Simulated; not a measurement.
# FH5O3SiTi: molecular dynamics, part 2 of 2

The plan is to follow the molecule's vibrations and see whether its bonds hold. The start is relaxed first. Runs: 250 steps of 0.5 fs at constant energy, with velocities drawn for 1000 K; 250 steps of 1 fs under a Langevin thermostat at 300 K.

RKS PBE/def2-SVP.

## Step 7: The trajectory

The trajectory, every 18 steps (energies from step 0):

```
time (fs)  T (K)  potential energy change (meV/atom)  total energy change (meV/atom)
      0.0   1000                                 0.0                            0.00
      9.0    679                                34.0                            0.04
     18.0    577                                44.8                            0.09
     27.0    390                                64.6                            0.14
     36.0    454                                57.8                            0.10
     45.0    543                                48.4                            0.06
     54.0    746                                26.9                            0.05
     63.0    619                                40.4                            0.07
     72.0    671                                34.8                            0.06
     81.0    499                                53.2                            0.16
     90.0    685                                33.5                            0.14
     99.0    574                                45.2                            0.13
    108.0    662                                35.8                            0.06
    117.0    574                                45.2                            0.10
    125.0    492                                54.0                            0.30
```

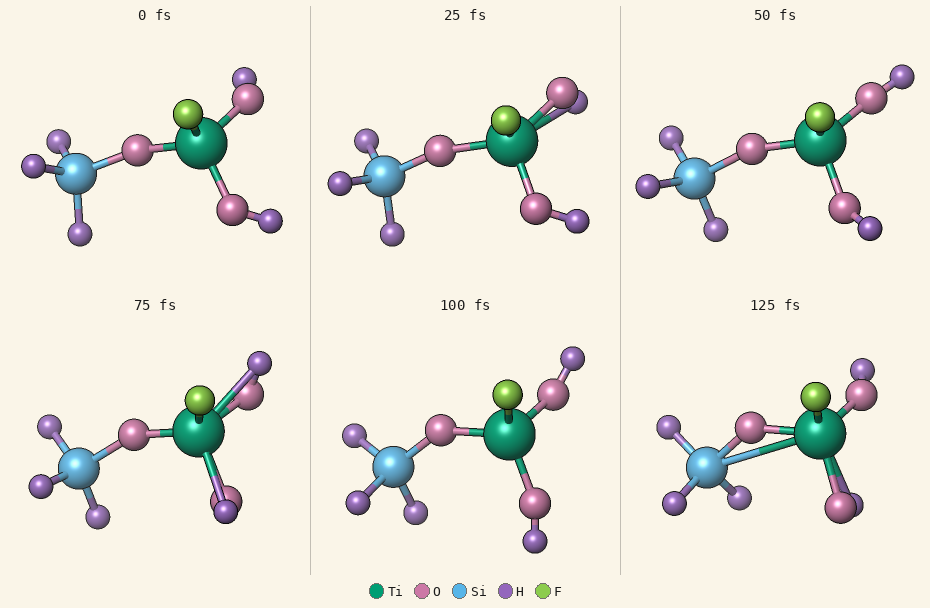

The system at six times, viewed from a chosen angle. Sticks join atoms within a bonding distance in each frame.

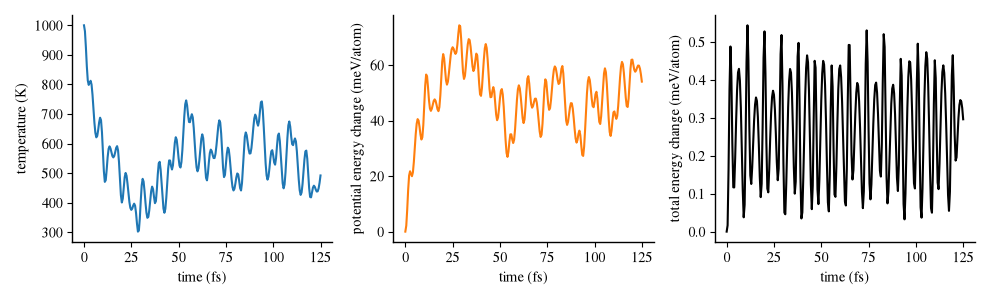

Traces against time; each panel has its own scale.

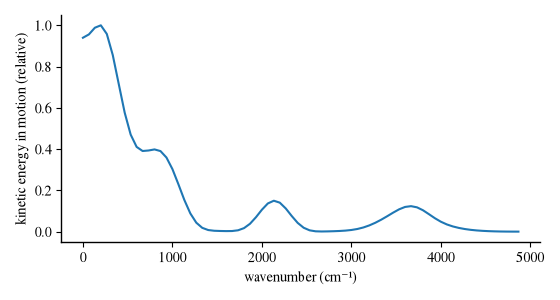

Power spectrum of the mass-weighted velocities; a run of 125 fs resolves no finer than about 530 cm⁻¹.

## Step 8: Positions and forces

Extended XYZ, with forces in eV/Å:

```xyz
11
time_fs=15.5 T=553 dE=0.5236
Ti   -0.222   -0.211   -0.099    0.704    0.686   -1.304
O    -0.985   -0.304    1.513   -0.460   -0.591    0.620
Si   -1.329   -0.383    3.191    0.237    0.563   -1.058
H    -2.509   -1.249    3.524    0.013   -0.125   -0.119
H    -0.079   -0.913    3.816    0.007   -0.005    0.292
H    -1.667    1.038    3.561    0.092   -0.132    0.261
O     1.593   -0.057    0.122    1.169   -2.510   -1.526
H     2.224   -0.687   -0.442   -1.711    1.806    1.547
F    -0.455    1.398   -0.776   -0.486   -0.155    0.061
O    -0.759   -1.410   -1.450    0.631    1.037    1.277
H    -0.786   -2.325   -1.134   -0.196   -0.575   -0.051
11
time_fs=31.0 T=481 dE=0.6045
Ti   -0.239   -0.235   -0.140   -0.133    0.880    1.877
O    -1.044   -0.255    1.586    0.743   -0.038   -1.712
Si   -1.303   -0.388    3.221   -0.044   -0.474    0.504
H    -2.485   -1.298    3.401   -0.175    0.107    0.086
H    -0.191   -1.030    4.006    0.266   -0.173   -0.267
H    -1.467    0.884    3.997   -0.245    0.305   -0.309
O     1.508   -0.003    0.148    0.527   -1.165   -0.019
H     2.273   -0.351   -0.353   -0.118    0.133    0.129
F    -0.361    1.349   -0.821   -0.975    0.724   -0.479
O    -0.744   -1.375   -1.439    0.435   -0.896    0.197
H    -0.562   -2.342   -1.518   -0.281    0.599   -0.007
11
time_fs=47.0 T=526 dE=0.5561
Ti   -0.258   -0.213   -0.115    0.493    0.975   -0.460
O    -1.032   -0.227    1.502   -0.567   -0.315    2.046
Si   -1.278   -0.416    3.256   -0.146    0.521   -2.585
H    -2.588   -1.117    3.422   -0.026   -0.250    0.134
H    -0.121   -1.227    3.734    0.080    0.045    0.316
H    -1.488    0.948    3.879    0.357   -0.193    0.004
O     1.478   -0.101    0.190   -2.801   -1.482    1.953
H     2.274    0.119   -0.190    3.299    0.948   -1.710
F    -0.378    1.367   -0.913   -0.548   -0.025    0.084
O    -0.679   -1.393   -1.375   -0.229   -0.870   -0.468
H    -0.760   -2.093   -2.066    0.089    0.645    0.686
11
time_fs=62.5 T=631 dE=0.4298
Ti   -0.260   -0.148   -0.095    0.450   -0.126   -0.219
O    -1.067   -0.235    1.572    0.213    0.080   -3.518
Si   -1.258   -0.435    3.150    0.548    0.228    2.770
H    -2.503   -1.123    3.600   -0.347    0.043   -0.195
H    -0.135   -1.219    3.766    0.120   -0.256   -0.107
H    -1.081    0.928    3.787   -0.367   -0.062    0.041
O     1.533   -0.271    0.265   -0.592    0.755   -0.529
H     1.988    0.520   -0.123   -0.003   -0.514    0.287
F    -0.463    1.388   -0.995    0.005   -0.645    0.638
O    -0.629   -1.456   -1.300   -0.083    0.414    0.612
H    -0.944   -1.536   -2.220    0.056    0.085    0.221
11
time_fs=78.0 T=479 dE=0.6095
Ti   -0.233   -0.091   -0.092    1.247   -0.788   -0.260
O    -1.113   -0.250    1.405   -0.790   -0.007    2.886
Si   -1.210   -0.449    3.149   -0.382    0.255   -1.809
H    -2.597   -0.956    3.377   -0.060   -0.179    0.184
H    -0.172   -1.428    3.600    0.072    0.057    0.069
H    -1.127    0.892    3.829    0.235   -0.069   -0.043
O     1.512   -0.384    0.301    1.665    3.063   -0.180
H     2.050    0.528    0.235   -1.259   -2.600    0.260
F    -0.555    1.359   -1.018   -0.122    0.772   -0.263
O    -0.607   -1.473   -1.166   -0.237   -0.321    0.058
H    -0.974   -0.987   -1.919   -0.369   -0.184   -0.900
11
time_fs=94.0 T=743 dE=0.2998
Ti   -0.169   -0.066   -0.091   -1.443   -0.358    0.362
O    -1.216   -0.248    1.449    0.892    0.713   -2.275
Si   -1.193   -0.461    3.065   -0.010    0.011    1.503
H    -2.555   -0.942    3.465   -0.072    0.022    0.174
H    -0.178   -1.492    3.468    0.092   -0.107    0.012
H    -0.838    0.811    3.848   -0.154   -0.260   -0.292
O     1.520   -0.379    0.329    0.126    0.291   -0.015
H     2.361   -0.251    0.794    0.005    0.053    0.018
F    -0.654    1.383   -1.048    0.477   -0.544    0.569
O    -0.646   -1.479   -1.091   -0.068    0.197   -0.493
H    -1.121   -1.401   -1.951    0.155   -0.019    0.436
11
time_fs=109.5 T=624 dE=0.4410
Ti   -0.160   -0.066   -0.082   -0.463   -0.587   -1.065
O    -1.231   -0.170    1.339   -0.303   -0.236    1.716
Si   -1.184   -0.491    3.036    1.008    0.676   -0.806
H    -2.445   -0.870    3.728   -0.400   -0.019   -0.257
H    -0.175   -1.581    3.297   -0.079   -0.079   -0.065
H    -0.626    0.775    3.657   -0.203   -0.166    0.051
O     1.593   -0.320    0.383   -1.762    2.533   -1.752
H     1.957   -0.975    0.924    1.193   -2.098    1.632
F    -0.698    1.365   -1.022    0.624   -0.228    0.399
O    -0.683   -1.455   -1.060   -0.014   -0.366   -0.422
H    -1.227   -1.990   -1.685    0.397    0.571    0.568
11
time_fs=125.0 T=492 dE=0.5940
Ti   -0.176   -0.084   -0.103    0.036    0.523    1.409
O    -1.256   -0.105    1.358    0.549    0.097   -0.548
Si   -1.137   -0.497    2.977   -0.200    0.425   -0.015
H    -2.546   -0.737    3.382   -0.237   -0.181    0.399
H    -0.333   -1.760    3.080    0.158   -0.006    0.282
H    -0.596    0.698    3.750    0.066   -0.415   -0.043
O     1.601   -0.241    0.454   -1.481   -2.727   -0.147
H     1.470   -1.286    0.543    1.067    2.352   -0.039
F    -0.674    1.331   -0.957    0.069    1.076   -0.625
O    -0.678   -1.456   -1.044   -0.091   -1.309   -0.697
H    -1.323   -2.179   -1.137    0.064    0.165    0.024
```

Reading of run 1. The temperature starts at 1000 K and averages 552 K in the second half, where it ranges from 418 to 743 K; a mean near half the start is what vibrations about a minimum give, since they share energy equally between motion and strain. The total energy strays from its start by at most 0.54 meV/atom, 0.9 % of the mean kinetic energy, which is good for a step of 0.5 fs. The bonding pattern survives the run.

## Step 9: Run 2

250 steps of 1 fs under a Langevin thermostat at 300 K, starting from the last frame of an earlier run, with new velocities.

Input file input.yaml:

```yaml
crystal:
  periodic: [false, false, false]
  atoms:
    - { symbol: Ti, position_ang: [-0.176065, -0.083737, -0.102808] }
    - { symbol: O, position_ang: [-1.255878, -0.104664, 1.357976] }
    - { symbol: Si, position_ang: [-1.137286, -0.496821, 2.977326] }
    - { symbol: H, position_ang: [-2.545696, -0.736821, 3.381958] }
    - { symbol: H, position_ang: [-0.333096, -1.759765, 3.079918] }
    - { symbol: H, position_ang: [-0.595528, 0.697938, 3.750103] }
    - { symbol: O, position_ang: [1.601026, -0.240715, 0.453903] }
    - { symbol: H, position_ang: [1.470436, -1.286089, 0.543363] }
    - { symbol: F, position_ang: [-0.67413, 1.330795, -0.957235] }
    - { symbol: O, position_ang: [-0.67769, -1.455946, -1.043612] }
    - { symbol: H, position_ang: [-1.322458, -2.179457, -1.137403] }
basis:
  gaussian: { orbitals: def2-SVP }
hamiltonian:
  xc: pbe
md:
  timestep: 1.0
  n_steps: 250
  ensemble: nvt_langevin
  temperature: 300.0
  initial_velocities: maxwell_boltzmann
  seed: 296148
  friction: 0.02
```

Started as:

```bash
> dft run input.yaml --threads 4 --pin off --max-ram 5120MiB --backend cpu --events-out ev --progress --plain --runs-dir out
```

Output (excerpt; [...] marks lines left out):

```text
Warning: RAYON_NUM_THREADS=4 ignored (pool sized by the plan → 4); use --threads N
[...]
Functional definition: PBE
[...]
1443 factors; their error is unknown
[...]
mean field -39907.97130883 eV, -1466.5908950048 hartree, gradient 6.3e-5 eV, S^2 0.000000; 0 other end points of the search recorded, 0 dependent functions left out
[...]
reference -39907.97140603 eV, -1466.5908985769 hartree; 37, 37 occupied and 93, 93 virtual orbitals, 1443 factors
md step     0: t =     0.00 fs  T =   272.7 K  F+E_penalty+E_count = -39907.97130883 eV  E_kin = 0.387780 eV  (31 SCF iters)
[...]
md step    31: t =    31.00 fs  T =   342.3 K  F+E_penalty+E_count = -39908.16686812 eV  E_kin = 0.486711 eV  (33 SCF iters)
[...]
md step    62: t =    62.00 fs  T =   362.2 K  F+E_penalty+E_count = -39908.20162972 eV  E_kin = 0.514991 eV  (32 SCF iters)
[...]
md step    93: t =    93.00 fs  T =   319.9 K  F+E_penalty+E_count = -39908.28994115 eV  E_kin = 0.454831 eV  (33 SCF iters)
[...]
md step   122: t =   122.00 fs  T =   261.6 K  F+E_penalty+E_count = -39908.27604625 eV  E_kin = 0.371947 eV  (33 SCF iters)
md step   123: t =   123.00 fs  T =   238.4 K  F+E_penalty+E_count = -39908.25453798 eV  E_kin = 0.339040 eV  (33 SCF iters)
```

## Step 10: More of the same log: dynamics from the last frame of an earlier run

The log, continued (excerpt; [...] marks lines left out):

```text
md step   124: t =   124.00 fs  T =   207.8 K  F+E_penalty+E_count = -39908.23866160 eV  E_kin = 0.295441 eV  (33 SCF iters)
[...]
md step   155: t =   155.00 fs  T =   275.6 K  F+E_penalty+E_count = -39908.35121814 eV  E_kin = 0.391802 eV  (32 SCF iters)
[...]
md step   186: t =   186.00 fs  T =   319.3 K  F+E_penalty+E_count = -39908.09188584 eV  E_kin = 0.454035 eV  (33 SCF iters)
[...]
md step   217: t =   217.00 fs  T =   263.2 K  F+E_penalty+E_count = -39908.18888203 eV  E_kin = 0.374168 eV  (32 SCF iters)
[...]
md step   248: t =   248.00 fs  T =   223.3 K  F+E_penalty+E_count = -39908.30902983 eV  E_kin = 0.317554 eV  (32 SCF iters)
md step   249: t =   249.00 fs  T =   211.3 K  F+E_penalty+E_count = -39908.28388284 eV  E_kin = 0.300455 eV  (32 SCF iters)
[...]
Atom 1 at    -1.154307    -0.014922     1.504590 Å, force    -0.104291    -0.485081     0.593921 eV/Å
Atom 2 at    -1.413292     0.083213     3.184292 Å, force    -0.583652    -0.184245     0.093773 eV/Å
Atom 3 at    -2.119831    -1.105070     3.870170 Å, force     0.402845     0.065001    -0.607880 eV/Å
Atom 4 at    -0.063218     0.209791     3.844740 Å, force    -0.116034     0.200910     0.007064 eV/Å
Atom 5 at    -2.437751     1.166355     3.560608 Å, force     0.634530    -0.019051    -0.346859 eV/Å
Atom 6 at     1.575364    -0.048543     0.213629 Å, force     0.775258    -1.413144     0.122638 eV/Å
Atom 7 at     2.259696    -0.791062     0.197847 Å, force    -1.039141     1.161460     0.012361 eV/Å
Atom 8 at    -0.612442     1.127153    -1.035899 Å, force    -0.063345    -0.178559    -0.113665 eV/Å
Atom 9 at    -0.496621    -1.772102    -0.932314 Å, force    -0.130642    -0.525685    -0.856206 eV/Å
Atom 10 at    -0.486023    -1.875610    -1.916527 Å, force    -0.056433     0.007683     0.727381 eV/Å
Dipole moment:     0.289990    -0.489713    -0.213808 e Å
```

Wall time 8.7 min (4 threads of Arm Neoverse V1, shared host); peak memory 0.22 GiB.

## Step 11: What the atoms did

The trajectory, every 18 steps (energies from step 0):

```
time (fs)  T (K)  potential energy change (meV/atom)
      0.0    273                                 0.0
     18.0    409                               -11.3
     36.0    392                               -13.7
     54.0    431                               -13.0
     72.0    341                               -24.4
     90.0    324                               -23.9
    108.0    293                               -32.5
    126.0    179                               -21.1
    144.0    197                               -28.6
    162.0    268                               -28.3
    180.0    428                               -23.0
    198.0    280                               -24.4
    216.0    197                               -11.9
    234.0    195                               -29.3
    250.0    214                               -28.3
```

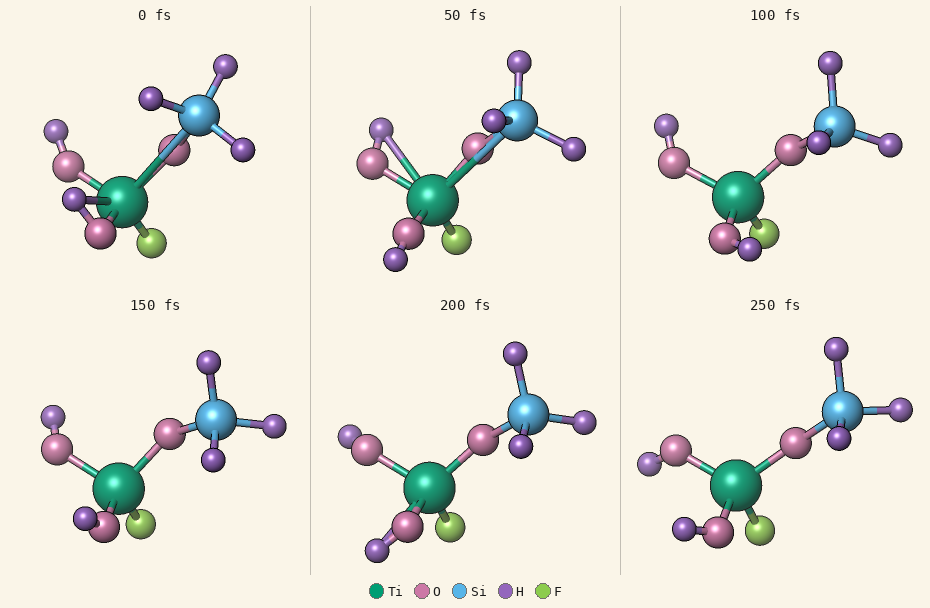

The system at six times, viewed from a free direction. Sticks join atoms within a bonding distance in each frame.

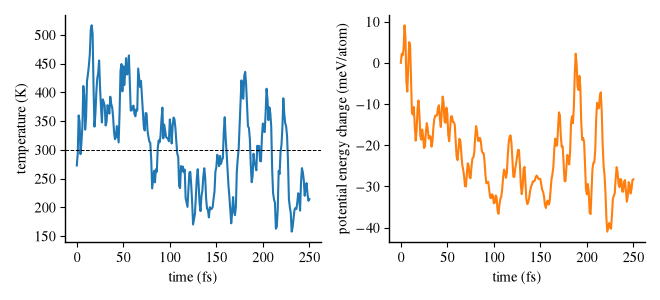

Traces against time; each panel has its own scale. The dashed line is the set temperature.

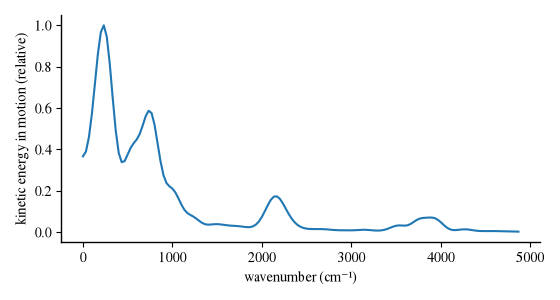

Power spectrum of the mass-weighted velocities; a run of 250 fs resolves no finer than about 270 cm⁻¹.

Maxima of the velocity power spectrum (cm⁻¹, relative height; resolution about 270 cm⁻¹): 230 (100), 730 (59).

## Step 12: Positions and forces

Extended XYZ, with forces in eV/Å:

```xyz
11
time_fs=31.0 T=342 dE=-0.1956
Ti   -0.147   -0.077   -0.103   -2.374   -0.176    0.198
O    -1.274   -0.205    1.352    0.879    0.056    0.177
Si   -1.173   -0.357    3.054    0.525    0.663   -0.933
H    -2.410   -1.020    3.509   -0.272   -0.376    0.264
H     0.110   -1.148    3.438   -0.656    0.438   -0.043
H    -1.210    1.085    3.567    0.240   -0.496    0.142
O     1.529   -0.288    0.327   -0.732    1.204   -0.238
H     2.332   -0.712    0.544    1.750   -0.938    0.427
F    -0.747    1.325   -1.060    0.572   -0.310    0.273
O    -0.644   -1.582   -0.953   -0.980   -0.326    0.124
H    -1.571   -1.870   -0.699    1.049    0.261   -0.390
11
time_fs=62.0 T=362 dE=-0.2303
Ti   -0.238   -0.118   -0.147    0.429   -1.368   -1.738
O    -1.079   -0.255    1.381   -1.170    0.685    0.432
Si   -1.148   -0.207    3.043    0.566    0.512    0.809
H    -2.386   -0.904    3.480   -0.155   -0.198    0.147
H     0.141   -0.905    3.390   -0.155   -0.023    0.445
H    -1.161    1.208    3.732    0.011   -0.761   -0.687
O     1.490   -0.188    0.314    1.095    1.001   -0.160
H     2.303    0.389    0.330   -1.022   -0.657   -0.040
F    -0.841    1.227   -1.162    0.238   -0.167    0.401
O    -0.513   -1.705   -1.029    0.863    1.270    0.464
H    -1.292   -2.227   -1.227   -0.700   -0.294   -0.074
11
time_fs=94.0 T=344 dE=-0.3177
Ti   -0.276   -0.261   -0.193    0.231   -0.826    1.204
O    -1.154   -0.240    1.397    0.328   -0.157    1.188
Si   -1.109   -0.139    3.136   -0.671    1.013   -1.076
H    -2.077   -1.102    3.737   -0.234   -0.142   -0.072
H     0.198   -0.480    3.825    0.069    0.215   -0.410
H    -1.601    1.325    3.458    0.503   -0.991   -0.077
O     1.456   -0.088    0.288   -0.500   -0.779   -0.951
H     1.804    0.584    0.866    0.484    0.847    0.666
F    -0.889    1.079   -1.118   -0.223    0.724   -0.514
O    -0.482   -1.813   -1.081   -0.859   -0.628    0.100
H    -1.251   -2.449   -1.052    0.871    0.724   -0.057
11
time_fs=125.0 T=170 dE=-0.2509
Ti   -0.284   -0.307   -0.124    1.091    1.101   -2.153
O    -1.168   -0.222    1.370   -0.875   -0.349    1.746
Si   -1.149   -0.012    3.051   -0.873    1.284   -0.108
H    -1.648   -1.200    3.795   -0.135   -0.257   -0.008
H     0.289    0.195    3.393    0.168    0.159    0.211
H    -2.082    1.239    3.394    0.889   -1.025   -0.203
O     1.502   -0.112    0.250   -0.687   -0.132    0.245
H     1.655   -0.466    1.151    0.365    0.103   -0.051
F    -0.863    1.035   -1.157    0.273   -0.379    0.321
O    -0.466   -1.813   -1.064   -0.160   -0.456    0.061
H    -1.106   -2.541   -0.997   -0.056   -0.049   -0.061
11
time_fs=156.0 T=282 dE=-0.3876
Ti   -0.242   -0.218   -0.129   -0.181   -1.588    0.291
O    -1.281   -0.319    1.371    0.117    0.429    0.047
Si   -1.169    0.006    3.030    0.172   -0.008    0.325
H    -1.607   -1.220    3.869    0.156    0.556   -0.455
H     0.288    0.348    3.308   -0.204   -0.176    0.070
H    -1.962    1.244    3.472    0.050   -0.478   -0.289
O     1.494   -0.158    0.361   -1.183    0.934   -0.439
H     2.220   -0.753    0.535    0.639   -0.618    0.141
F    -0.875    1.027   -1.214    0.200    0.201    0.075
O    -0.527   -1.837   -0.924   -0.208    0.566    0.140
H    -1.426   -2.203   -1.090    0.442    0.183    0.095
11
time_fs=188.0 T=244 dE=0.0245
Ti   -0.241   -0.173   -0.054   -0.864   -3.186   -1.591
O    -1.200   -0.208    1.409   -0.532    0.712    0.807
Si   -1.243   -0.003    3.069    0.068    0.617    0.607
H    -1.783   -1.291    3.528   -0.317   -0.353    0.504
H     0.102    0.271    3.670    0.281   -0.220   -0.149
H    -1.997    1.230    3.576   -0.178   -0.452   -0.442
O     1.480   -0.236    0.400    1.761   -0.311   -2.115
H     1.969   -0.516   -0.474   -0.707    0.567    2.043
F    -0.809    1.045   -1.161   -0.033    0.856   -0.498
O    -0.527   -1.835   -0.926   -0.726    0.946   -0.314
H    -1.272   -2.170   -1.528    1.245    0.824    1.148
11
time_fs=219.0 T=296 dE=-0.2997
Ti   -0.214   -0.276   -0.074    1.516    3.065    0.397
O    -1.109   -0.079    1.474   -0.271   -0.397    0.743
Si   -1.330    0.024    3.147   -0.008    0.682    0.332
H    -2.072   -1.113    3.810    0.236   -0.211   -0.357
H    -0.004    0.275    3.858   -0.202   -0.251   -0.248
H    -2.198    1.217    3.495    0.095   -0.036   -0.254
O     1.582   -0.142    0.225   -2.451    0.679    0.661
H     2.406   -0.441   -0.114    1.429   -0.663   -0.704
F    -0.749    1.075   -1.154    0.309   -0.829    0.560
O    -0.496   -1.732   -0.933   -0.216   -1.707   -0.413
H    -0.993   -1.938   -1.724   -0.437   -0.332   -0.718
11
time_fs=250.0 T=214 dE=-0.3109
Ti   -0.205   -0.265   -0.035    0.281    1.371    0.367
O    -1.154   -0.015    1.505   -0.104   -0.485    0.594
Si   -1.413    0.083    3.184   -0.584   -0.184    0.094
H    -2.120   -1.105    3.870    0.403    0.065   -0.608
H    -0.063    0.210    3.845   -0.116    0.201    0.007
H    -2.438    1.166    3.561    0.634   -0.019   -0.347
O     1.575   -0.049    0.214    0.775   -1.413    0.123
H     2.260   -0.791    0.198   -1.039    1.161    0.012
F    -0.612    1.127   -1.036   -0.063   -0.179   -0.114
O    -0.497   -1.772   -0.932   -0.131   -0.526   -0.856
H    -0.486   -1.876   -1.917   -0.056    0.008    0.727
```

On run 2: Against a set 300 K the second half averages 267 K with a spread of 68 K. The bonding pattern survives the run.

## Step 13: Outcome

What follows sums up all 2 parts.

```
                                 quantity                                    value
                  relaxation of the start                 20 moves, 0.808 eV lower
                            run 1: length                      250 steps of 0.5 fs
  run 1: temperature, first and last step                           1000 and 492 K
          run 1: temperature, second half            mean 552 K, from 418 to 743 K
     run 1: potential energy, second half  +48 meV/atom from this run's first step
run 1: largest change of the total energy                            0.54 meV/atom
            run 1: bonds formed or broken                                        0
                            run 2: length                        250 steps of 1 fs
  run 2: temperature, first and last step                            273 and 214 K
          run 2: temperature, second half            mean 267 K, from 158 to 436 K
     run 2: potential energy, second half  -25 meV/atom from this run's first step
            run 2: bonds formed or broken                                        0
```

What this shows: Mean temperatures of the second halves: 552 K, 267 K. No bond formed or broke in any run. 250 fs on 11 atoms is far too short and small for converged averages. The nuclei move classically, without zero-point motion, which matters most for hydrogen.
